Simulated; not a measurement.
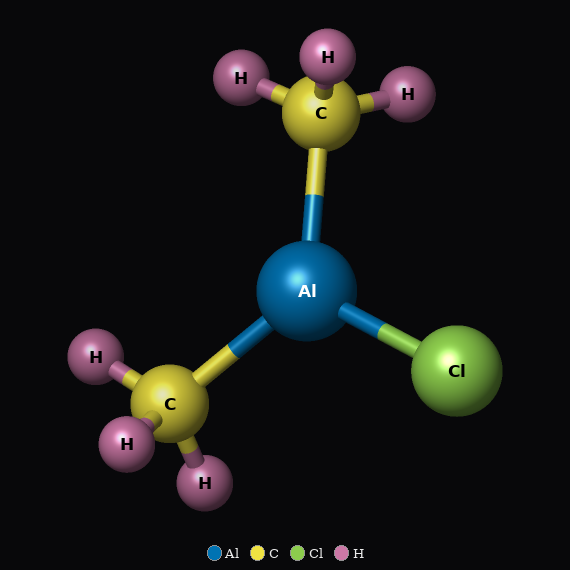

Ball-and-stick drawing of a structure. Every bond is drawn as one stick, whatever its order.

The geometry was computed by an optimisation with PBE0-D4/def2-TZVP.

Describe the molecule.

The molecule is C2H6AlCl. The point group is C2v. Coordination: 1 Al trigonal planar; 2 C tetrahedral.

The PBE0-D4/def2-TZVP relaxation behind this (10 atoms in its input) took 29 s of wall time on 8 threads of Arm Neoverse V1. The host was shared, and the program was a development build.
